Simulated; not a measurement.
The system is InAs wire along [110], 8 atoms a period, H-terminated.

The structure is that after relaxation.

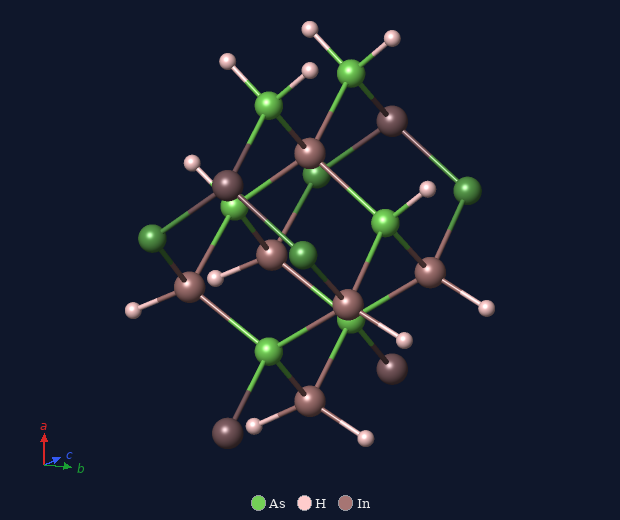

The structure (arsenic green, hydrogen pink, indium brown). Some periodic images of atoms are drawn too.

The cell holds 16 atoms: 4 As, 8 H and 4 In. Cell: a = 16.460 Å, b = 14.084 Å, c = 4.306 Å, α = 90.0°, β = 90.0°, γ = 90.0°. Vacuum lies along a and b. The structure's axis is c.

```xyz
16
Lattice="16.4600 0.0000 0.0000 0.0000 14.0840 0.0000 0.0000 0.0000 4.3064" Properties=species:S:1:pos:R:3
As    5.9663    7.0420    0.0000
H     6.6187   10.8169    0.0000
In    7.3633    9.2481    0.0000
In    7.3633    4.8359    0.0000
As   12.1458    7.0420    0.0000
H    13.1415    8.1875    0.0000
H    13.1415    5.8965    0.0000
H     3.5298    8.5955    2.1532
H     3.5298    5.4885    2.1532
In    4.3128    7.0420    2.1532
As    9.0013    9.1401    2.1532
As    9.0013    4.9439    2.1532
H     9.9685   10.3205    2.1532
H     9.9685    3.7635    2.1532
In   10.5407    7.0420    2.1532
H     6.6187    3.2671    0.0000
```

Method: DFT PBE, plane waves, PAW; relaxation at a fixed period. Settings: stretch 0.96, cutoff 420 eV, 1×1×14 k-mesh, Fermi-Dirac occupations, smearing width 0.05 eV, PAW set soft 2. Values taken over the cell's volume include its vacuum.

Q: Predict the electronic bands.

The 120 valence electrons fill 60 bands exactly, which allows a gap. The path shows a direct gap of 1.19 eV (valence top at Γ, conduction bottom at Γ).

Electronic bands along the path, in eV, zero at the Fermi level; v1 is the highest filled band, c1 the lowest empty one:

| point | v4 | v3 | v2 | v1 | c1 | c2 | c3 | c4 |
| --- | --- | --- | --- | --- | --- | --- | --- | --- |
| Γ | -1.62 | -1.55 | -1.44 | -0.60 | 0.60 | 1.33 | 1.50 | 2.01 |
| Z | -2.17 | -2.07 | -1.97 | -1.93 | 1.40 | 1.60 | 2.13 | 2.21 |

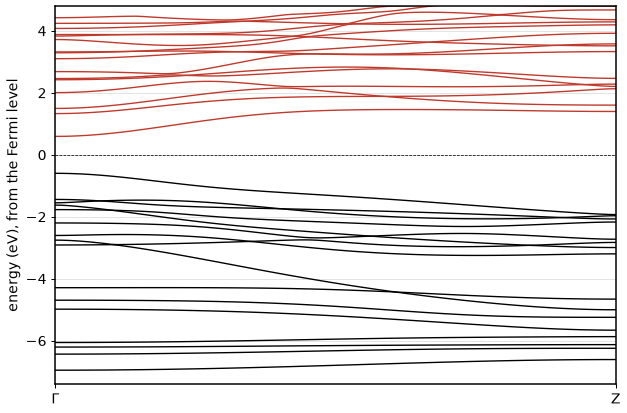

Electronic bands along the path; lines of filled and empty bands in two colours.

Run time: 2.9 min on 4 threads of Arm Neoverse V1, shared host (relaxation of atoms and bands, PBE, InAsH2, 16 atoms, k-mesh 1×1×14, cutoff 420 eV).

[Logs are printed without paths, hosts, clocks, repeated set-up lines and the standing remarks that a program may print on its own settings, such as how far it seeks lower states.]

[Hosts, paths, dates, database ids (printed as entryN), source tags and the programs' standing remarks are cut or masked in the printed files.]
